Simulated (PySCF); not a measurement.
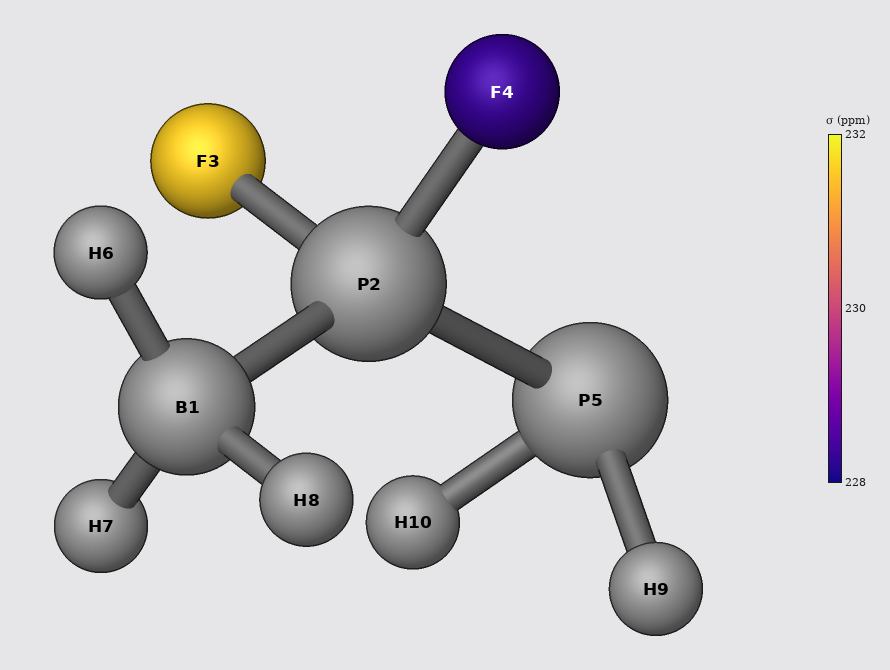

Atoms are coloured by their isotropic NMR shieldings (F only, the others grey). Geometry: a distorted geometry made from a computed GFN2-xTB structure, not a minimum. Method: GIAO PBE0/pcSseg-1 NMR shielding, non-relativistic, gas phase (PySCF 2.14.0).

List the isotropic NMR shieldings of the F atoms.

```
atom  σ (ppm)
  F3    231.6
  F4    228.3
```

The PBE0/pcSseg-1 NMR shielding run behind this (10 atoms in its input) took 39 s of wall time on one thread (processor not recorded).
